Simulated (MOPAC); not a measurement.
Frequency calculation of Si₂H₃O₃F₃ (part 1 of 3)

System: Si₂H₃O₃F₃, SMILES O[SiH](O)O[Si](F)(F)F.
Method: MNDOD, closed shell (MOPAC 23.2.5).

The geometry was optimised with MNDOD.

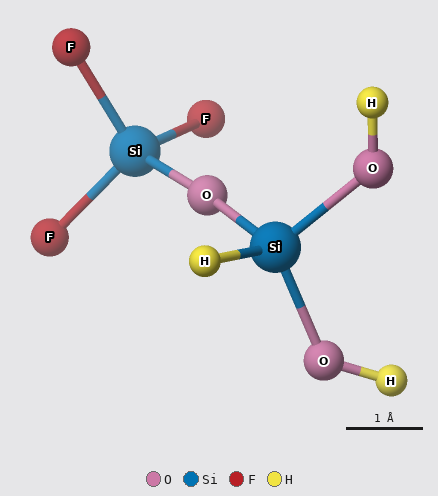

Figure 1. The structure as given in the input (ball-and-stick view, seen at a tilt). Bond lengths as drawn: F–Si 1.68 Å, H–O 0.94 Å, H–Si 1.41 Å and O–Si 1.67 to 1.74 Å.

Input (f3h3o3si2.mop)
```
mndod thermo(200,600,200) force aux(precision=9) threads=1
F3H3O3Si2, MNDOD

O     -0.133388 +1    -0.996553 +1     2.198855 +1
Si     0.849361 +1    -0.541154 +1     0.899902 +1
O      1.418483 +1    -1.948132 +1     0.128782 +1
O     -0.094798 +1     0.392248 +1    -0.223350 +1
Si    -0.983067 +1     1.385846 +1    -1.225337 +1
F     -1.695923 +1     2.645994 +1    -0.382711 +1
F     -0.008448 +1     2.050466 +1    -2.417100 +1
F     -2.201938 +1     0.525797 +1    -1.989500 +1
H     -0.471157 +1    -1.840519 +1     2.449308 +1
H      1.883702 +1     0.310349 +1     1.348677 +1
H      2.035599 +1    -2.050520 +1    -0.575490 +1
```

Machine: 1 thread of Arm Neoverse N1, 98 GiB of memory available, shared host.

Command:
```bash
mopac f3h3o3si2.mop
```

Log
```
MOPAC v23.2.5
MNDOD CALCULATION RESULTS

 *  MNDOD      - The MNDOD Hamiltonian to be used
 *  FORCE      - FORCE CALCULATION SPECIFIED
 *  THREADS=1  - MULTI-THREADING NOT USED
 *  AUX        - OUTPUT AUXILIARY INFORMATION
 *  THERMO     - THERMODYNAMIC QUANTITIES TO BE CALCULATED
mndod thermo(200,600,200) force aux(precision=9) threads=1
 F3H3O3Si2, MNDOD

   ATOM   CHEMICAL          X               Y               Z
  NUMBER   SYMBOL      (ANGSTROMS)     (ANGSTROMS)     (ANGSTROMS)

     1       O         -0.13338800  *  -0.99655300  *   2.19885500  *
     2      Si          0.84936100  *  -0.54115400  *   0.89990200  *
     3       O          1.41848300  *  -1.94813200  *   0.12878200  *
     4       O         -0.09479800  *   0.39224800  *  -0.22335000  *
     5      Si         -0.98306700  *   1.38584600  *  -1.22533700  *
     6       F         -1.69592300  *   2.64599400  *  -0.38271100  *
     7       F         -0.00844800  *   2.05046600  *  -2.41710000  *
     8       F         -2.20193800  *   0.52579700  *  -1.98950000  *
     9       H         -0.47115700  *  -1.84051900  *   2.44930800  *
    10       H          1.88370200  *   0.31034900  *   1.34867700  *
    11       H          2.03559900  *  -2.05052000  *  -0.57549000  *

          CARTESIAN COORDINATES

    NO.       ATOM           X           Y           Z

     1         O         -0.1334     -0.9966      2.1989
     2        Si          0.8494     -0.5412      0.8999
     3         O          1.4185     -1.9481      0.1288
     4         O         -0.0948      0.3922     -0.2233
     5        Si         -0.9831      1.3858     -1.2253
     6         F         -1.6959      2.6460     -0.3827
     7         F         -0.0084      2.0505     -2.4171
     8         F         -2.2019      0.5258     -1.9895
     9         H         -0.4712     -1.8405      2.4493
    10         H          1.8837      0.3103      1.3487
    11         H          2.0356     -2.0505     -0.5755

           Empirical Formula: H3 O3 Si2 F3  =    11 atoms

      MOLECULAR POINT GROUP   :   C1

      RHF CALCULATION, NO. OF DOUBLY OCCUPIED LEVELS = 25

          HEAT OF FORMATION =    -527.426182 KCALS/MOLE

          CARTESIAN COORDINATE DERIVATIVES

   NUMBER  ATOM         X            Y            Z

     1       O     -0.061111     0.018283    -0.007597
     2      Si      0.019023     0.009507     0.027859
     3       O     -0.020670    -0.007431    -0.028223
     4       O      0.001800    -0.007715    -0.004716
     5      Si     -0.006812     0.048242    -0.001681
     6       F     -0.041295    -0.000508     0.028867
     7       F      0.018410    -0.022107     0.003314
     8       F      0.037989    -0.011409    -0.042681
     9       H      0.043472    -0.037355    -0.008029
    10       H      0.015147    -0.002893    -0.019174
    11       H     -0.005954     0.013386     0.052060

 DIPOLE           X         Y         Z       TOTAL
 POINT-CHG.    -0.502     2.227    -1.901     2.971
 HYBRID         0.301     0.429     0.140     0.543
 SUM           -0.201     2.656    -1.761     3.193

          GRADIENT NORM =   0.15082

          MOLECULAR WEIGHT =  164.19

          ROTATIONAL CONSTANTS IN CM(-1)

          A =    0.07669329   B =    0.02329114   C =    0.02161204

           PRINCIPAL MOMENTS OF INERTIA IN UNITS OF 10**(-40)*GRAM-CM**2

          A =      365.0123   B =     1201.9161   C =     1295.2960

          ORIENTATION OF MOLECULE IN FORCE CALCULATION

    NO.       ATOM         X         Y         Z

     1          O      -2.2628    0.8863   -1.7282
     2         Si      -0.5715    0.8863   -1.7282
     3          O      -0.0274    2.4994   -1.7282
     4          O      -0.0061    0.0853   -0.2919
     5         Si       0.5148   -0.7914    1.0273
     6          F      -0.2072   -2.3013    1.0980
     7          F       2.1754   -1.0177    0.9707
     8          F       0.1619    0.0130    2.4547
     9          H      -2.8787    1.5913   -1.6149
    10          H      -0.0859    0.1302   -2.8185
    11          H       0.8445    2.8490   -1.7979

    FIRST DERIVATIVES WILL BE USED IN THE CALCULATION OF SECOND DERIVATIVES

          ESTIMATED TIME TO COMPLETE CALCULATION =        1.03 SECONDS

    FOR POINT-GROUP C1   THERE ARE   1 UNIQUE SYMMETRY FUNCTIONS.

 STEP:   1 TIME =     0.02 SECS, INTEGRAL =      0.02 TIME LEFT: 172799.96
 STEP:   2 TIME =     0.02 SECS, INTEGRAL =      0.04 TIME LEFT: 172799.95
 STEP:   3 TIME =     0.02 SECS, INTEGRAL =      0.06 TIME LEFT: 172799.92
 STEP:   4 TIME =     0.02 SECS, INTEGRAL =      0.08 TIME LEFT: 172799.91
 STEP:   5 TIME =     0.02 SECS, INTEGRAL =      0.10 TIME LEFT: 172799.88
 STEP:   6 TIME =     0.02 SECS, INTEGRAL =      0.12 TIME LEFT: 172799.87
 STEP:   7 TIME =     0.02 SECS, INTEGRAL =      0.14 TIME LEFT: 172799.84
 STEP:   8 TIME =     0.02 SECS, INTEGRAL =      0.16 TIME LEFT: 172799.83
 STEP:   9 TIME =     0.02 SECS, INTEGRAL =      0.18 TIME LEFT: 172799.80
 STEP:  10 TIME =     0.02 SECS, INTEGRAL =      0.20 TIME LEFT: 172799.79
 STEP:  11 TIME =     0.02 SECS, INTEGRAL =      0.22 TIME LEFT: 172799.77
 STEP:  12 TIME =     0.02 SECS, INTEGRAL =      0.23 TIME LEFT: 172799.75
 STEP:  13 TIME =     0.02 SECS, INTEGRAL =      0.25 TIME LEFT: 172799.73
 STEP:  14 TIME =     0.02 SECS, INTEGRAL =      0.27 TIME LEFT: 172799.71
 STEP:  15 TIME =     0.02 SECS, INTEGRAL =      0.29 TIME LEFT: 172799.70
 STEP:  16 TIME =     0.02 SECS, INTEGRAL =      0.30 TIME LEFT: 172799.68
 STEP:  17 TIME =     0.02 SECS, INTEGRAL =      0.33 TIME LEFT: 172799.66
 STEP:  18 TIME =     0.02 SECS, INTEGRAL =      0.34 TIME LEFT: 172799.64
 STEP:  19 TIME =     0.02 SECS, INTEGRAL =      0.36 TIME LEFT: 172799.62
 STEP:  20 TIME =     0.02 SECS, INTEGRAL =      0.38 TIME LEFT: 172799.60
 STEP:  21 TIME =     0.02 SECS, INTEGRAL =      0.40 TIME LEFT: 172799.59
 STEP:  22 TIME =     0.02 SECS, INTEGRAL =      0.41 TIME LEFT: 172799.57
 STEP:  23 TIME =     0.02 SECS, INTEGRAL =      0.43 TIME LEFT: 172799.55
 STEP:  24 TIME =     0.02 SECS, INTEGRAL =      0.45 TIME LEFT: 172799.53
 STEP:  25 TIME =     0.02 SECS, INTEGRAL =      0.47 TIME LEFT: 172799.52
 STEP:  26 TIME =     0.02 SECS, INTEGRAL =      0.48 TIME LEFT: 172799.50
 STEP:  27 TIME =     0.02 SECS, INTEGRAL =      0.51 TIME LEFT: 172799.48
 STEP:  28 TIME =     0.02 SECS, INTEGRAL =      0.52 TIME LEFT: 172799.46
 STEP:  29 TIME =     0.02 SECS, INTEGRAL =      0.54 TIME LEFT: 172799.45
 STEP:  30 TIME =     0.02 SECS, INTEGRAL =      0.56 TIME LEFT: 172799.42
 STEP:  31 TIME =     0.02 SECS, INTEGRAL =      0.58 TIME LEFT: 172799.41
 STEP:  32 TIME =     0.02 SECS, INTEGRAL =      0.59 TIME LEFT: 172799.39
 STEP:  33 TIME =     0.02 SECS, INTEGRAL =      0.62 TIME LEFT: 172799.37

(To convert to Hartree/Bohr^2, multiply by (10^(-21) x N x a0^2)/(4.184 x 627.51) =  0.0642)

           FORCE MATRIX IN MILLIDYNES/ANGSTROM

                  O  1      Si  2       O  3       O  4      Si  5       F  6
 ------------------------------------------------------------------------------
     O    1  12.554129
    Si    2   4.900795  12.526210
     O    3   0.536017   4.719856  12.462386
     O    4   0.543170   3.142097   0.549422   9.921870
    Si    5   0.215358   1.525533   0.208043   4.799333  15.809930
     F    6   0.034953   0.152228   0.033978   0.495052   6.216179   6.958009
     F    7   0.033947   0.151011   0.034213   0.516296   6.164401   0.417793
     F    8   0.034900   0.153020   0.033982   0.512328   6.186435   0.419508
     H    9   8.648824   0.730815   0.058501   0.102535   0.055667   0.008059
     H   10   0.368615   2.953829   0.353475   0.458840   0.109991   0.016232
     H   11   0.054892   0.691078   8.721149   0.084601   0.061474   0.008077

                  F  7       F  8       H  9       H 10       H 11
 ------------------------------------------------------------------
     F    7   6.917666
     F    8   0.421967   6.937129
     H    9   0.007233   0.009579   9.055206
     H   10   0.016248   0.021927   0.055247   3.365510
     H   11   0.010592   0.009662   0.017205   0.028092   9.117576

          HEAT OF FORMATION =    -527.426182 KCALS/MOLE

          ZERO POINT ENERGY      33.436 KCAL/MOL

         NOTE: SYSTEM IS NOT A GROUND STATE, THEREFORE ZERO POINT
         ENERGY IS NOT MEANINGFULL. ZERO POINT ENERGY PRINTED
         DOES NOT INCLUDE THE  1 IMAGINARY FREQUENCIES

           NORMAL COORDINATE ANALYSIS (Total motion = 1 Angstrom)

   Root No.       1         2         3         4         5         6         7         8

                 1 A       2 A       3 A       4 A       5 A       6 A       7 A       8 A

                 -13.0      53.7      76.8      98.3     194.1     202.5     237.9     263.9

           1   -0.0250    0.0109    0.0060   -0.0141   -0.0401    0.0112    0.0006    0.0242
           2    0.0890   -0.0492   -0.0353   -0.0077    0.0419   -0.0776   -0.0785   -0.0199
           3    0.0762    0.1366   -0.0468   -0.0144   -0.0482    0.0722    0.0329    0.0224
           4   -0.0251    0.0137    0.0051   -0.0159   -0.0393    0.0102   -0.0016    0.0237
           5   -0.0159    0.0076   -0.0113   -0.0022   -0.0257   -0.0308   -0.0037    0.0206
           6    0.0000   -0.0003    0.0136   -0.0043    0.0026   -0.0211    0.0341   -0.0056
           7    0.0752   -0.0476   -0.0121   -0.0108    0.0010    0.0747    0.0777   -0.0023
           8   -0.0498    0.0288   -0.0074   -0.0056   -0.0382   -0.0531   -0.0318    0.0299
           9   -0.0714   -0.0537   -0.1258    0.0034    0.0433    0.1030    0.0393   -0.0177
          10   -0.0087    0.0814   -0.0127    0.0564   -0.0167    0.0119   -0.0475   -0.0703
          11   -0.0084    0.0170    0.1267    0.0145   -0.0151   -0.0314    0.0685   -0.0399
          12   -0.0021   -0.0301    0.1024   -0.0131   -0.0016   -0.0391    0.0727   -0.0020
          13   -0.0015    0.0047   -0.0007    0.0175    0.0216   -0.0123   -0.0116   -0.0366
          14   -0.0014    0.0012    0.0201    0.0049    0.0101    0.0247    0.0165   -0.0182
          15   -0.0003   -0.0078    0.0277   -0.0068    0.0018   -0.0032    0.0132   -0.0008
          16    0.0611   -0.0351   -0.0329   -0.0207   -0.0096   -0.1007    0.0634    0.0071
          17   -0.0329    0.0185    0.0290    0.0212    0.0212    0.0659   -0.0226   -0.0411
          18   -0.0341   -0.0432   -0.0836   -0.0315   -0.0865   -0.0588   -0.0839   -0.0355
          19    0.0093    0.0007   -0.0058    0.0130    0.0214   -0.0026   -0.0259   -0.0283
          20    0.0693   -0.0409   -0.0064   -0.0346   -0.0158    0.1165   -0.0640    0.0275
          21    0.0316    0.0543   -0.0245    0.0553    0.0924   -0.0550   -0.0576    0.0516
          22   -0.0659   -0.0277    0.0477   -0.0152    0.0626    0.0213   -0.0474    0.0801
          23   -0.0338    0.0069   -0.0970    0.0154    0.0267   -0.0280    0.1150    0.0325
          24    0.0019   -0.0195    0.1043   -0.0195    0.0023    0.0336   -0.0536   -0.0003
          25    0.0238   -0.0015   -0.0091   -0.0202   -0.0119   -0.0117   -0.0470    0.0091
          26    0.1286    0.0132   -0.0628   -0.1133    0.1087   -0.0995   -0.1129   -0.0560
          27    0.0950   -0.3234    0.0430    0.6138   -0.3099    0.0783   -0.0208    0.1646
          28   -0.1225    0.0128    0.0298   -0.0807   -0.0320   -0.0204    0.0134    0.0485
          29   -0.0783    0.0283   -0.1092   -0.0123   -0.0335    0.0216   -0.0247    0.0478
          30    0.0000   -0.0178    0.0924   -0.0222    0.0098   -0.0692    0.0534   -0.0130
          31    0.0936   -0.0643   -0.0108   -0.0092    0.0183    0.0830    0.0999   -0.0381
          32   -0.1057    0.0587   -0.0059   -0.0066   -0.0646   -0.0893   -0.0884    0.0591
          33   -0.1210   -0.1135   -0.1042    0.0191    0.1268    0.0196    0.0255   -0.3157

   Root No.       9        10        11        12        13        14        15        16

                 9 A      10 A      11 A      12 A      13 A      14 A      15 A      16 A

                 292.0     301.1     318.1     373.8     390.6     595.6     756.6     809.9

           1    0.0118   -0.0334    0.0206   -0.0230    0.0336    0.0476   -0.0503   -0.0651
           2   -0.0033   -0.0681    0.0353    0.0151    0.0230    0.0038   -0.0318   -0.0296
           3    0.0192    0.0085    0.0346   -0.0343    0.0606   -0.0171   -0.0036   -0.0072
           4    0.0108   -0.0360    0.0222   -0.0182    0.0314    0.0249    0.0079    0.0228
           5    0.0026    0.0506   -0.0319   -0.0154   -0.0467   -0.0339   -0.0140    0.0196
           6    0.0146   -0.0295   -0.0587    0.0046   -0.0659    0.1499    0.0052    0.0059
           7   -0.0090    0.0794   -0.0446    0.0023   -0.0363   -0.0168    0.0003    0.0301
           8    0.0075    0.0119   -0.0108   -0.0259   -0.0322   -0.0462    0.0447   -0.0453
           9   -0.0625   -0.0094    0.0190    0.0508    0.0607   -0.0178   -0.0031   -0.0041
          10    0.0060   -0.0091    0.0229    0.1520   -0.0871    0.0069    0.0013    0.0000
          11   -0.0001    0.0278   -0.0138    0.1055    0.1185   -0.0334    0.0008   -0.0001
          12    0.0161   -0.0312   -0.0412    0.0017    0.0650   -0.0405   -0.0025   -0.0014
          13   -0.0161   -0.0162   -0.0440   -0.0589    0.0070   -0.0402   -0.0002   -0.0003
          14   -0.0357    0.0205    0.0521   -0.0369   -0.0029    0.0669    0.0002   -0.0007
          15   -0.0008   -0.0320    0.0279   -0.0078   -0.0684   -0.0972   -0.0000   -0.0001
          16   -0.0263    0.0371    0.0739    0.0065   -0.0075    0.0485    0.0029    0.0002
          17   -0.0307   -0.0020   -0.0063   -0.0726    0.0097    0.0747    0.0052    0.0007
          18   -0.0104    0.0464   -0.0282    0.0218    0.0462    0.0099    0.0005   -0.0001
          19   -0.0048   -0.0190   -0.0601   -0.0511    0.0130   -0.0858   -0.0056    0.0009
          20    0.0490   -0.0253   -0.0450    0.0517    0.0024    0.0004    0.0004   -0.0002
          21    0.0024    0.0501   -0.0217   -0.0015    0.0490    0.0175    0.0009   -0.0002
          22    0.0287    0.0301    0.0182    0.0524    0.0079    0.0258    0.0016   -0.0004
          23    0.0289   -0.0461    0.0067    0.0220   -0.0339   -0.0542   -0.0036    0.0005
          24   -0.0260    0.0184    0.0711   -0.0151   -0.0592   -0.0545   -0.0046    0.0013
          25    0.0061   -0.1185    0.0781   -0.0047    0.1137    0.0304    0.2936    0.1801
          26   -0.0135   -0.1336    0.0778    0.0405    0.0963   -0.0201    0.2790    0.1931
          27    0.0500   -0.0618    0.0931   -0.0884    0.0594    0.0309    0.0666    0.0200
          28    0.0006   -0.0528   -0.0045   -0.0684    0.0584    0.0509    0.1595   -0.0822
          29   -0.0227    0.0653   -0.0115   -0.0562   -0.0819   -0.0942    0.0871    0.0016
          30    0.0278   -0.0490   -0.0761    0.0097   -0.0177    0.1862    0.0035   -0.0274
          31    0.0465    0.1300   -0.0488   -0.0088   -0.0684   -0.0362    0.1230   -0.1834
          32    0.0029   -0.0750    0.0422   -0.0494    0.0446    0.0063   -0.2353    0.4496
          33    0.6097    0.1703    0.2425   -0.2201    0.0634    0.0220   -0.0074    0.0284

   Root No.      17        18        19        20        21        22        23        24

                17 A      18 A      19 A      20 A      21 A      22 A      23 A      24 A

                 893.8     909.9     922.7     977.3    1036.7    1045.7    1051.1    1149.1
```

Timing: the MOPAC run behind this (11 atoms in its input) needed 0.67 s of wall time on one thread of Arm Neoverse N1. The machine was shared, so the time is rough.
